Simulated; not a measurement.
SnSe₂ (slab)

The calculation's input:

```
crystal:
  lattice:
    - [3.8247343272, 0.0, 0.0]
    - [-1.9123671636, 3.31231709, 0.0]
    - [0.0, 0.0, 23.9024315406]
  atoms:
    - { symbol: Sn, position: [0.0, 0.0, 0.2552295935] }
    - { symbol: Se, position: [0.3333333333, 0.6666666667, 0.3221938219] }
    - { symbol: Se, position: [0.6666666667, 0.3333333333, 0.1882653651] }
    - { symbol: Sn, position: [-0.1666666667, 0.6666666667, 0.5213621733] }
    - { symbol: Se, position: [0.1666666667, 1.3333333333, 0.5883264017] }
    - { symbol: Se, position: [0.5, 1.0, 0.4543979449] }
basis:
  ecutwfc: 420
kpoints:
  mp_grid: { grid: [9, 9, 1] }
hamiltonian:
  xc: pbe
  dispersion: d3bj
scf:
  occupations: { method: gaussian, width: 0.05 }
output:
  forces: true
  eigenvalues: true
  write_density: true
  write_potential: true
  elf: true
  volumetric_format: npy
efield:
  axis: 3
  dipole_correction: true
  ramp_width: 0.04
```

Run with:

```sh
dft run input.yaml --threads 1 --pin off --max-ram 3072MiB --backend cpu --events-out ev --progress --plain --runs-dir out
```

These are results of an electronic-structure code, DFT PBE+D3(BJ), scalar-relativistic, plane waves, PAW, not measurements.

The density is the valence pseudo-density of a PAW calculation; it isn't the true density close to the nuclei.

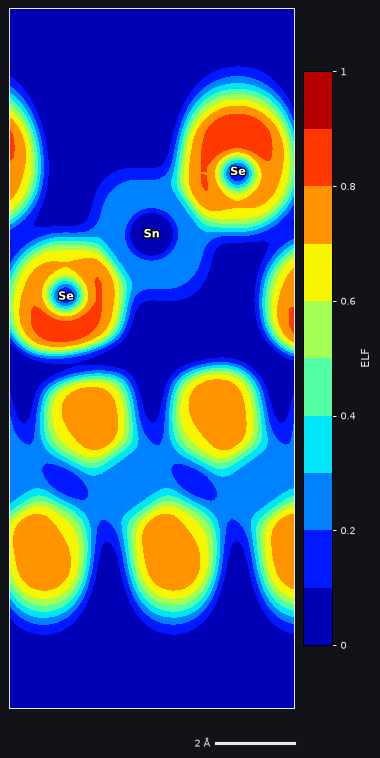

Figure 1. ELF on the (110) plane of the calculation cell, a cut from vacuum to vacuum.

What does the map show?

The section cuts through Sn and Se sites. Sn–Se (2.73 Å): the ELF is about 0.60 at the midpoint. The ELF also peaks beside Se, away from the bonds: lone-pair regions.

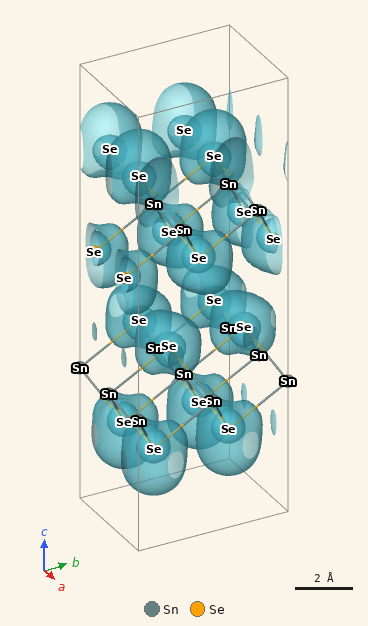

Figure 2. Isosurface of the ELF at 0.7 (cyan), seen slightly off an axis. Only the valence region is drawn (cores and ρ < 0.01 e/Å³ removed). Sticks mark near contacts.

Identify the bonds, lone pairs and shells in this picture.

The surface consists of four regions wrapped around Se (the valence shell of each), counted in one cell of 6 atoms. Counts are for one cell; the picture repeats the cell along the surface.

Metal or insulator at this level of theory?

It is gapped, with a Kohn–Sham gap of 0.56 eV on the k-point mesh (the band edges may lie off the mesh, which would make the gap smaller).

The PBE+D3(BJ) single point behind this (6 atoms in its input) took 46 s on one thread of Intel Xeon Platinum 8259CL (Skylake/Cascade Lake), with a peak memory of 0.7 GiB. The host was shared, and the program was a development build.
